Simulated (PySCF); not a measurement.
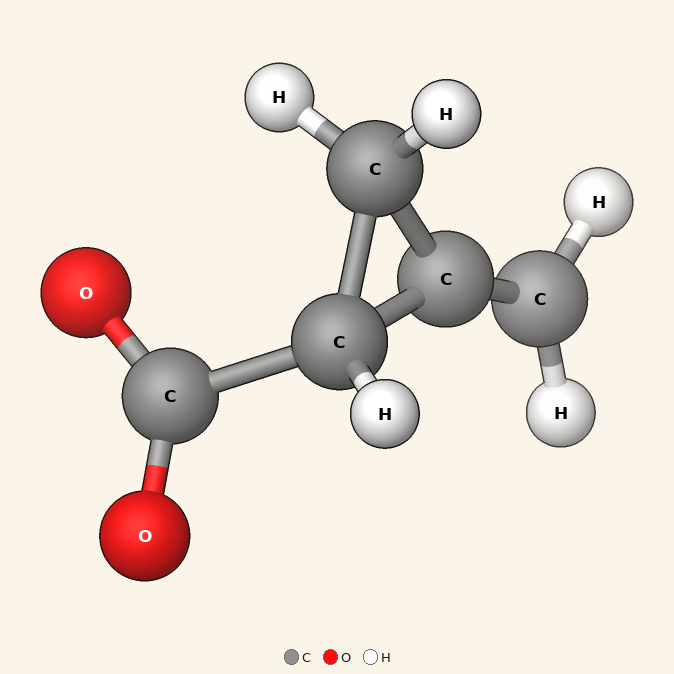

State: charge −1, singlet. The geometry was computed by an optimisation with GFN2-xTB. No frequency run is at hand to confirm it as a minimum. Method: ωB97X-D/def2-SVPD, gas phase (PySCF 2.14.0).

Estimate the mean static polarisability.

Answer. 75.9 bohr³.

Estimate the HOMO energy (Kohn–Sham orbital).

Answer. −3.63 eV.

The TDDFT wB97X-D/def2-SVPD run behind this (12 atoms in its input) took 40 s of wall time on one thread (processor not recorded).
